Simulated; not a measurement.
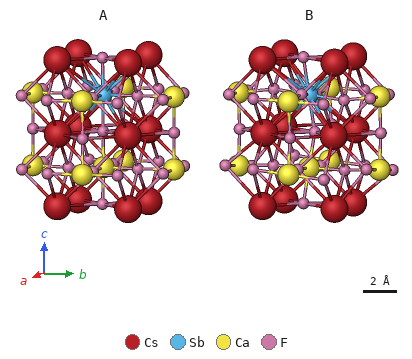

Two geometries of a defect cell of composition Cs$_{8}$Sb$_{2}$Ca$_{6}$F$_{24}$, drawn at one scale. One is the start of a relaxation, the other its converged end. A ball-and-stick model of the atoms within 5.8 Å of the atom that moves most (axes of the cell of the calculation (origin shifted)), seen from a free direction.

All numbers below come from an electronic-structure code, DFT, PBEsol, PAW, plane waves. Settings: plane-wave cutoff 420 eV; k-point mesh 1 × 1 × 1; mesh shifted by (0.25, 0.25, 0.25); collinear spin; atoms relaxed in a fixed cell; force threshold 0.03 eV/Å; at most 80 steps.

### Which geometry has the lower energy?

Structure B is the relaxed one. After 7 geometry steps the energy has fallen by 1.786 eV per cell of the calculation. The largest force component goes from 1.2 to 0.019 eV/Å. The largest move is that of an F atom, 0.42 Å along [−3 3 −1]. Largest moves by element: F 0.42 Å, Cs 0.12 Å, Ca 0.05 Å, Sb 0.03 Å. The cell doesn't change. Near-neighbour distances that change, for instance: Cs–F 3.146 → 3.520 Å, Cs–F 3.210 → 2.879 Å, Cs–F 3.133 → 3.459 Å, Cs–F 3.185 → 2.867 Å. Among the angles between lasting bonds that change: Sb–F–Ca 177.8° → 159.4°, Sb–F–Ca 177.4° → 160.5°, Sb–F–Ca 179.6° → 163.6°. The run took 6.1 s on 1 × NVIDIA GB200 with 8 threads of Arm Neoverse-V2, peak memory 1.8 GiB.
